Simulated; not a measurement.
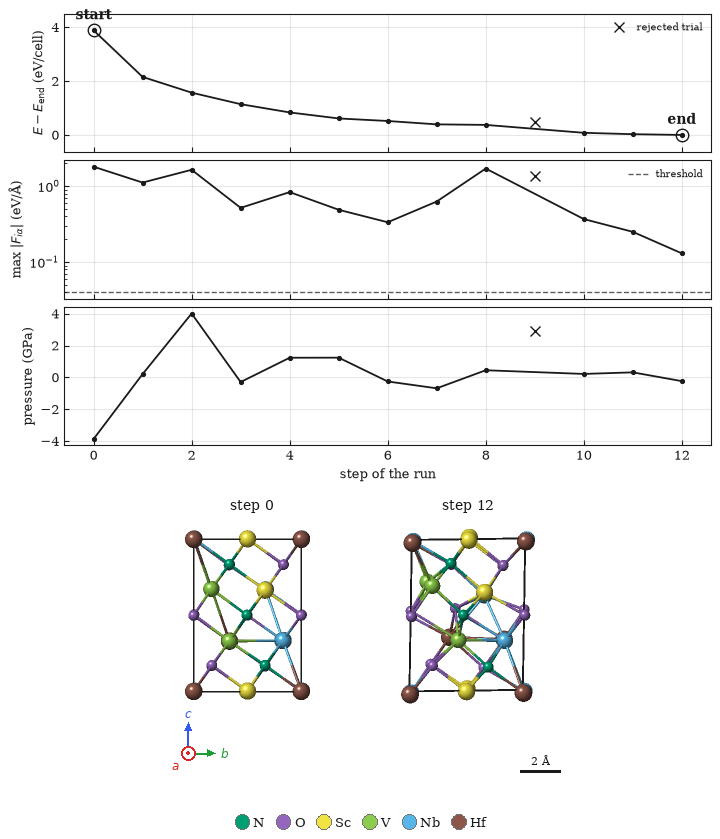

First and last geometry of a relaxation of a crystal of HfScNbVNO₃ (a generated structure, set up in P1) (coarse preliminary run), with the history of the run. A ball-and-stick model of the cell of the calculation (origin shifted), seen along the a axis.

Case: elements placed on the rock salt lattice at random.

Method: DFT r2SCAN, scalar-relativistic, plane waves, PAW.

Input
```yaml
crystal:
  lattice:
    - [-4.42915, -4.42915, 0.0]
    - [0.0, 4.42915, 4.42915]
    - [-4.42915, 4.42915, -4.42915]
  atoms:
    - { symbol: "N", position: [0.1623968673, 0.3296659973, 0.8368648359] }
    - { symbol: "N", position: [0.9963216676, 0.9991208637, 0.5009779834] }
    - { symbol: "N", position: [0.3395479387, 0.1602696679, 0.166841677] }
    - { symbol: O, position: [0.6620700288, 0.3312305646, 0.830253552] }
    - { symbol: O, position: [0.4963023203, 0.4977790634, 0.497001554] }
    - { symbol: O, position: [0.9972688509, 0.5026682569, 0.4992139056] }
    - { symbol: O, position: [0.3319895463, 0.6644987975, 0.1634281784] }
    - { symbol: O, position: [0.8321375358, 0.6694420038, 0.1693121197] }
    - { symbol: O, position: [0.1728172189, 0.835527195, 0.8370828016] }
    - { symbol: O, position: [0.6668986154, 0.8319956353, 0.8334436204] }
    - { symbol: O, position: [0.4996413688, 0.9934269077, 0.4943363557] }
    - { symbol: O, position: [0.834681502, 0.1649639974, 0.1640346625] }
    - { symbol: Sc, position: [0.8399424955, 0.1651182405, 0.6678971892] }
    - { symbol: Sc, position: [0.3350677979, 0.1668676822, 0.667450616] }
    - { symbol: Sc, position: [0.1647000824, 0.3299234748, 0.329872076] }
    - { symbol: V, position: [0.99501215, 0.9986746129, 0.9949550736] }
    - { symbol: V, position: [0.667494724, 0.8316515446, 0.3394381725] }
    - { symbol: V, position: [0.1636084119, 0.8281909728, 0.3380086938] }
    - { symbol: Nb, position: [0.6659328322, 0.3343197601, 0.3342765487] }
    - { symbol: Nb, position: [0.9924019405, 0.4953676209, 0.9997813113] }
    - { symbol: Nb, position: [0.8385721977, 0.6699332325, 0.6691079303] }
    - { symbol: Hf, position: [0.5003846664, 0.998519539, 0.9954780457] }
    - { symbol: Hf, position: [0.4925168626, 0.4957408925, 0.9996698495] }
    - { symbol: Hf, position: [0.3339049514, 0.6659400039, 0.6648801315] }
  symmetry: { detect: false }
basis:
  ecutwfc: 500
kpoints:
  mp_grid: { grid: [3, 3, 2], shift: [0.0, 0.0, 0.5] }
hamiltonian:
  xc: r2scan
scf:
  occupations: { method: gaussian, width: 0.1 }
  lower_state_search: "off"
output:
  forces: true
  stress: true
  eigenvalues: true
relax:
  adjacent_minimum: "off"
  f_tol: 0.04
  max_steps: 50
  cell: { stress_tol: 0.3 }
```

Launched with:
```bash
dft run input.yaml --threads 4 --pin off --max-ram 9216MiB --backend cpu --events-out ev --progress --plain --runs-dir out
```

**What do the curves and the structures tell?**

The run was cut off at its time limit before the relaxation converged, so the last structure is only a point on the way. O12 moves most relative to the cell: 0.70 Å roughly along [−1 −2 1]. By element the largest moves are O 0.70 Å, V 0.54 Å, Nb 0.34 Å, N 0.25 Å, Hf 0.20 Å, Sc 0.19 Å. The drawn cell changes as follows: a 6.264 → 6.014 Å (−4.0 %), b 6.264 → 6.466 Å (+3.2 %), c 7.672 → 7.638 Å (−0.4 %), α 90.0° → 88.6°, β 90.0° → 89.7°, γ 120.0° → 118.0°; the volume changes by +0.6 %. Among the contacts that change: O12–Nb20 2.191 → 2.984 Å, V16–Nb20 3.145 → 3.744 Å, O8–V16 2.231 → 2.817 Å, V17–Nb21 3.107 → 2.523 Å. Bond angles that change, for instance: V16–O12–Nb19 179.1° → 127.5°, Sc15–O12–Hf22 179.9° → 142.6°, V16–O12–V17 91.4° → 121.8°. The space group stays P1 (No. 1). After 11 accepted moves (12 points after the start) the energy has fallen by 3.886 eV per cell of the calculation. The largest force component goes from 1.8 to 0.13 eV/Å. Pressure: −3.87 GPa at the start and −0.23 GPa at the end. The line search rejected the trial step at point 9 of the run. Cost: 12 min on 4 threads of Arm Neoverse V2, with other jobs on the host, peak memory 1.9 GiB.
